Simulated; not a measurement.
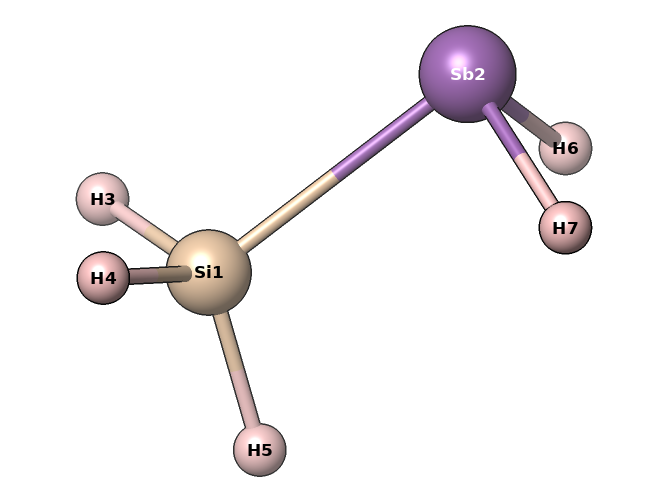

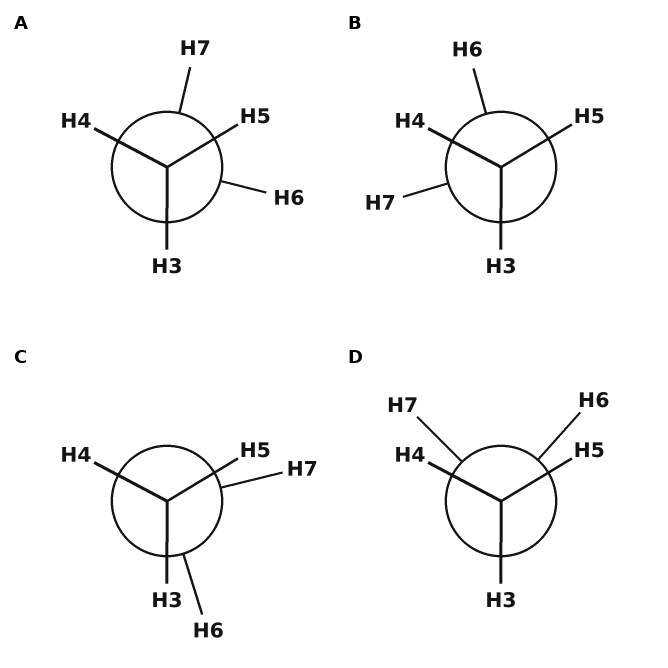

Atoms fade into the background with distance from the viewer. Bonds that would overlap in a projection are set slightly apart. The geometry was computed by an optimisation with PBE0-D4/def2-TZVP. No frequency run is at hand to confirm it as a minimum.

### Which Newman projection shows the view along Si1–Sb2, with Si1 in front?

A. The torsion angle H3–Si1–Sb2–H6 is −76°, synclinal (gauche).

The PBE0-D4/def2-TZVP relaxation behind this (7 atoms in its input) needed 11 s of wall time on 2 threads (processor not recorded). The program was a development build.
